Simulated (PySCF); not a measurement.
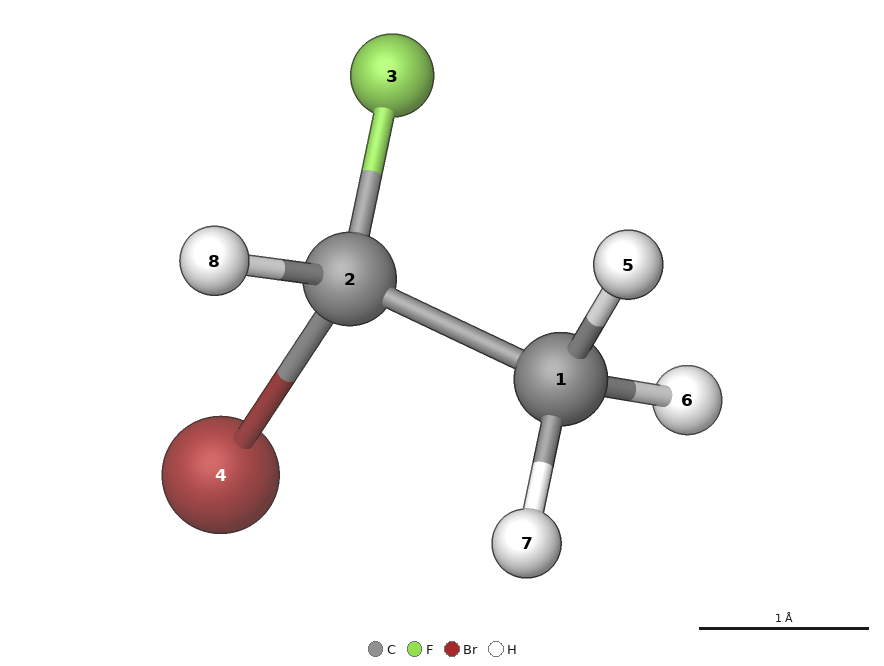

Numbered structure. Computed geometry: PBE0-D3(BJ)/def2-SVP optimisation. No frequency run is at hand to confirm it as a minimum.

What are the angles C2–C1–H5, C2–C1–H6, C2–C1–H7, H5–C1–H6, H5–C1–H7, H6–C1–H7, C1–C2–F3, C1–C2–Br4, C1–C2–H8, F3–C2–Br4, F3–C2–H8, Br4–C2–H8?

```csv
angle,degrees
C2–C1–H5,108.8
C2–C1–H6,110.2
C2–C1–H7,110.8
H5–C1–H6,108.9
H5–C1–H7,109.1
H6–C1–H7,109.1
C1–C2–F3,110.5
C1–C2–Br4,110.9
C1–C2–H8,113.3
F3–C2–Br4,108.7
F3–C2–H8,108.8
Br4–C2–H8,104.4
```

The PBE0-D3(BJ)/def2-SVP geometry optimisation behind this (8 atoms in its input) took 35 s of wall time on one thread (processor not recorded).
